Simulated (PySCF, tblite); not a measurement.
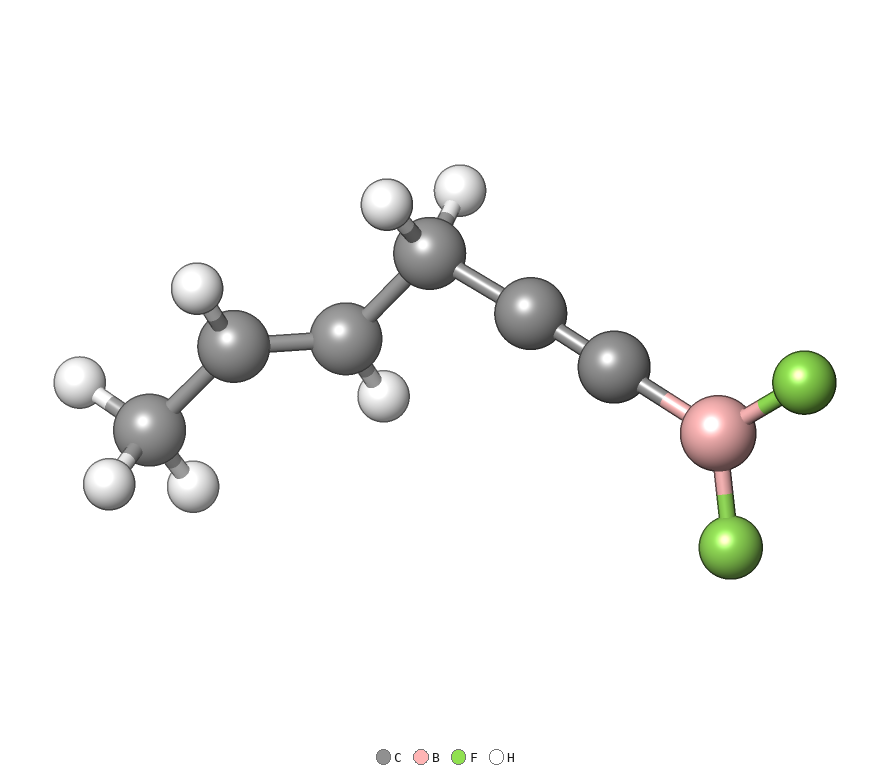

A ball-and-stick model of a molecule.

The geometry was computed by an optimisation with GFN2-xTB. A GFN2-xTB frequency run at this geometry shows a minimum.

Identify the structure.

The molecule is C₆H₇BF₂. Its SMILES string is `C/C=C/CC#CB(F)F`. It has no ring. Among its groups: alkene, alkyne. This geometry has C1 symmetry. Coordination: 2 C tetrahedral; 2 C trigonal planar; 2 C linear; 1 B trigonal planar.

The parts below concern this one geometry. Atoms keep their numbers from picture to picture.

## Dipole moment

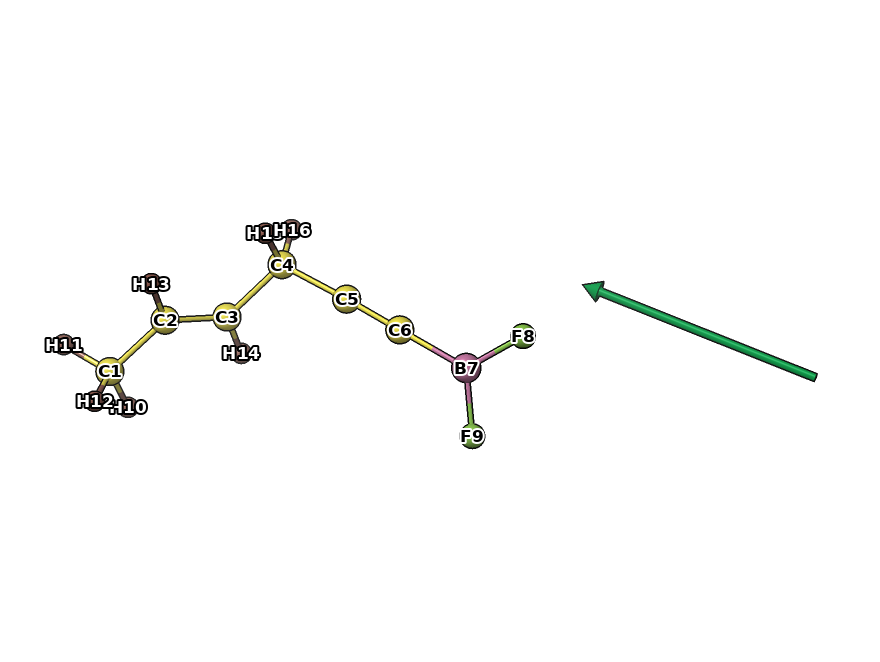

The arrow beside the molecule shows the direction of the dipole moment, from the negative to the positive end (its length means nothing). A GFN2-xTB frequency run at this geometry shows a minimum. Properties computed with PBE0/pcSseg-1, gas phase (PySCF 2.14.0).

Question: How large is the dipole moment?

Answer: 3.72 D; it points from the side of F8 to the side of H11 (the outermost atoms at the two ends).

## NMR shielding

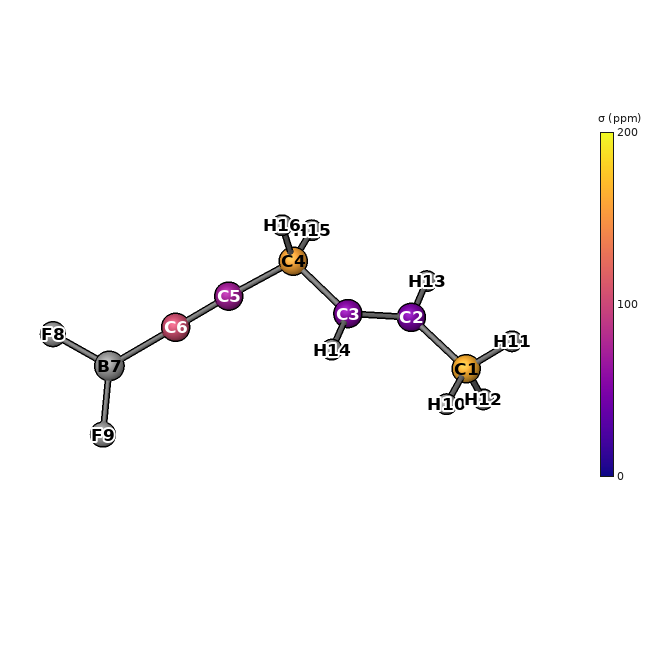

Atoms are coloured by their isotropic NMR shieldings (C only, the others grey). A GFN2-xTB frequency run at this geometry shows a minimum. Level of theory: GIAO PBE0/pcSseg-1 NMR shielding, non-relativistic, gas phase (PySCF 2.14.0).

Question: Which C atom is the most shielded (lowest chemical shift)?

Answer: C1 (164.9 ppm).

Question: Which C atom is the least shielded (highest chemical shift)?

Answer: C2 (49.3 ppm).

Question: How wide is the range of C shifts?

Answer: 115.6 ppm.

List the isotropic NMR shieldings of the C atoms.

```tsv
atom	σ (ppm)
C1	164.9
C2	49.3
C3	54.9
C4	159.6
C5	72.0
C6	105.7
```

## Charges

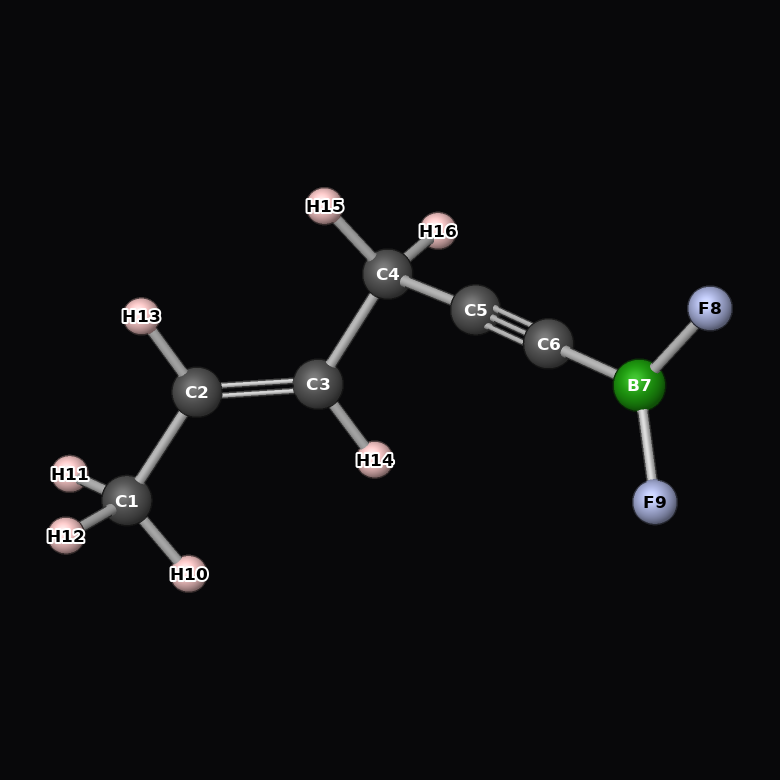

The questions are on Hirshfeld charges. A GFN2-xTB frequency run at this geometry shows a minimum. Properties computed with PBE0/pcSseg-1, gas phase (PySCF 2.14.0).

Question: Which atom carries the highest charge (most positive or least negative)?

Answer: B7 (0.31 e).

Question: And the lowest?

Answer: C6 (−0.16 e).

Give the Hirshfeld charges atom by atom.

```json
{"atom": "C1", "value (e)": "−0.11"}
{"atom": "C2", "value (e)": "−0.04"}
{"atom": "C3", "value (e)": "−0.05"}
{"atom": "C4", "value (e)": "−0.05"}
{"atom": "C5", "value (e)": "0.01"}
{"atom": "C6", "value (e)": "−0.16"}
{"atom": "B7", "value (e)": "0.31"}
{"atom": "F8", "value (e)": "−0.14"}
{"atom": "F9", "value (e)": "−0.14"}
{"atom": "H10", "value (e)": "0.05"}
{"atom": "H11", "value (e)": "0.05"}
{"atom": "H12", "value (e)": "0.05"}
{"atom": "H13", "value (e)": "0.04"}
{"atom": "H14", "value (e)": "0.05"}
{"atom": "H15", "value (e)": "0.07"}
{"atom": "H16", "value (e)": "0.07"}
```

The geometry is semi-empirical. Around B such bond lengths and angles can be off by a tenth of an ångström or more and by several degrees, and values that hang on the shape move with them.

Wall time with 16 atoms in the input: PBE0/pcSseg-1 NMR shielding in PySCF, 38 s, on one thread of Arm Neoverse V1. The hosts were shared with other jobs.
